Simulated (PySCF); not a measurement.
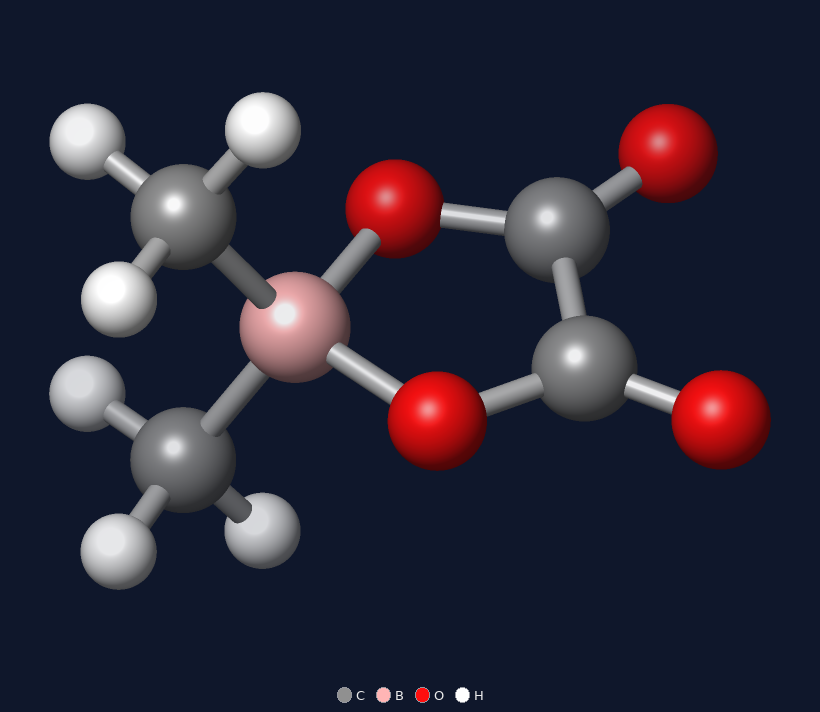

State: charge −1, singlet. The geometry was computed by an optimisation with GFN2-xTB. No frequency run is at hand to confirm it as a minimum. Method: CAM-B3LYP/def2-SVPD, gas phase (PySCF 2.14.0).

Question: Estimate the HOMO energy (Kohn–Sham orbital).

Answer: −4.80 eV.

Question: What is the mean static polarisability?

Answer: 82.0 bohr³.

The geometry is semi-empirical. Around B such bond lengths and angles can be off by a tenth of an ångström or more and by several degrees, and values that hang on the shape move with them.

Time and hardware: the TDDFT CAM-B3LYP/def2-SVPD run behind this (15 atoms in its input) needed 72 s of wall time on one thread of Arm Neoverse V1, with a peak memory of 1.1 GiB. The host was shared with other jobs.
